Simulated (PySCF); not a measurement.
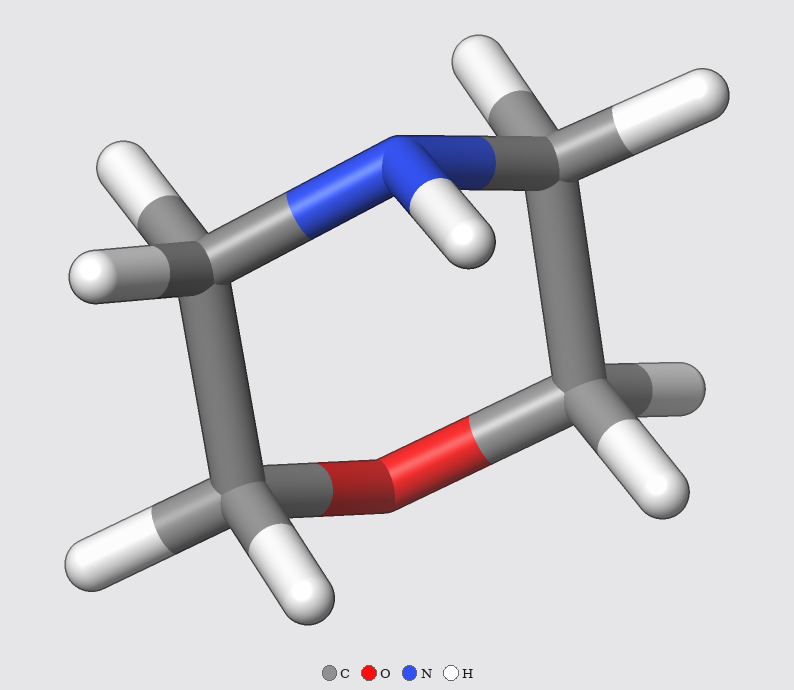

The computed structure is the end point of a GFN2-xTB optimisation. No frequency run is at hand to confirm it as a minimum. Method: PBE0/def2-SVPD, gas phase (PySCF 2.14.0). Excitations: vertical, linear response.

What does the calculation give?

The species is C₄H₉NO (`C1COCCN1`).
- dipole moment: 1.19 D
- HOMO energy (Kohn–Sham orbital): −6.23 eV
- LUMO energy (Kohn–Sham orbital): 0.74 eV
- HOMO–LUMO gap: 6.97 eV
- mean static polarisability: 59.3 bohr³
- lowest vertical singlet excitation: 5.76 eV
- its oscillator strength: 0.013
- brightest of the 8 lowest singlets: 7.65 eV
- its oscillator strength: 0.05

Cost: the TDDFT PBE0/def2-SVPD run behind this (15 atoms in its input) took 22 s on one thread (processor not recorded).
